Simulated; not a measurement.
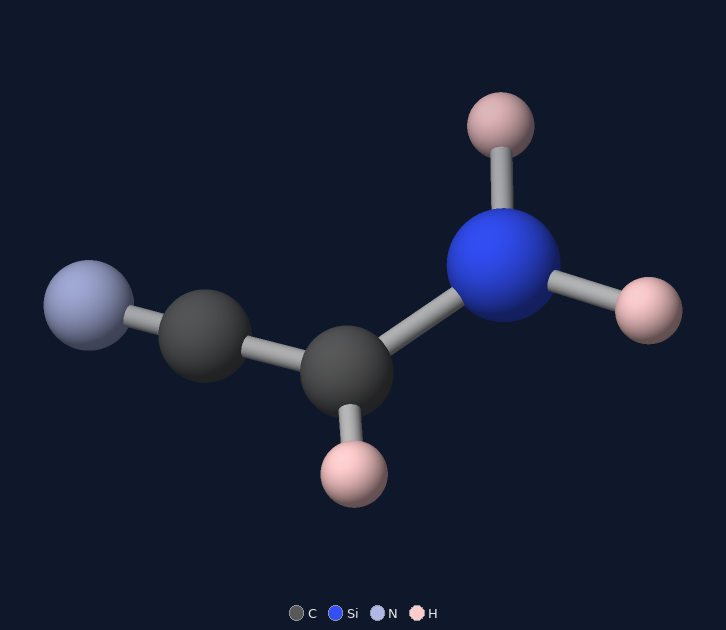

The computed structure is the end point of a PBE0-D4/def2-TZVP optimisation. No frequency run is at hand to confirm it as a minimum. Properties computed with RKS B3LYP-D4/def2-TZVPP.

**What is the dispersion correction?**

−22.2 kJ/mol.

Time and hardware: the B3LYP-D4/def2-TZVPP run behind this (7 atoms in its input) took 1.4 s of wall time on 2 threads of Intel Xeon 6975P-C. The host was shared with other jobs. The program was a development build.
